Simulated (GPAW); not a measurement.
# Pt chain with a Li atom on top of one atom: one junction, four ways to compute it

The conductance of a Pt chain with a Li atom on top of one atom at zero bias, for electrons of each energy, on one geometry (GPAW), by PBE and DZP basis; PBE and SZP basis; PBE and SZ basis; LDA and DZP basis. SZ, SZP and DZP are atomic-orbital bases of growing size. The atoms stand where they were built, without relaxation. Spin–orbit coupling is left out. Both spins are treated alike.

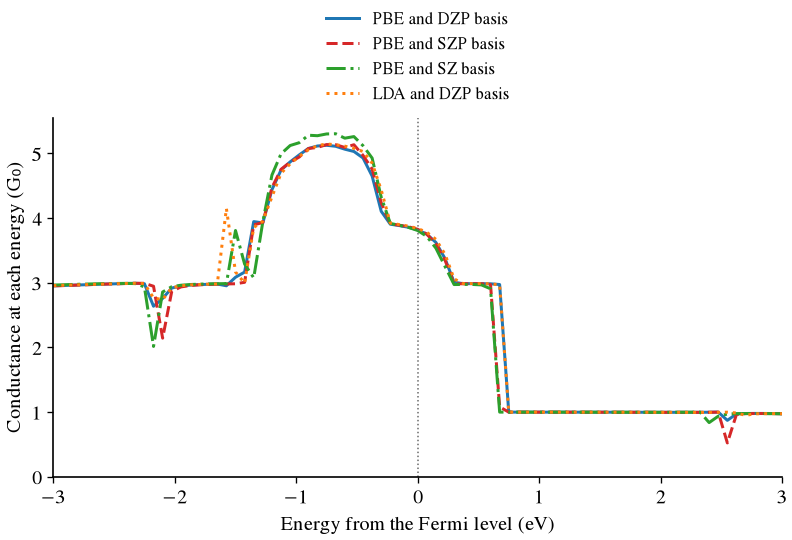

| run | conductance at the Fermi level (G₀ = 2e²/h) |
| --- | --- |
| PBE and DZP basis | 3.82 |
| PBE and SZP basis | 3.83 |
| PBE and SZ basis | 3.81 |
| LDA and DZP basis | 3.84 |

At the Fermi level the conductances lie within 1 % of each other. The largest difference from the first one anywhere in the window is 2.0 G₀. Peaks and dips narrower than the step between energies can be missed or misdrawn.

Measured cost of this study's runs, whether or not they are used above (GPAW, transmission, LiPt15, 16 atoms, k-mesh 1×1×2, transverse mesh 1×1), all on 1 thread of Intel Xeon Platinum 8488C (Sapphire Rapids), shared host:

| level | basis | wall time |
| --- | --- | --- |
| PBE, LCAO | dzp | 2.3 min |
| PBE, LCAO | szp(dzp) | 95 s |
| PBE, LCAO | sz(dzp) | 98 s |
| LDA, LCAO | dzp | 2.4 min |
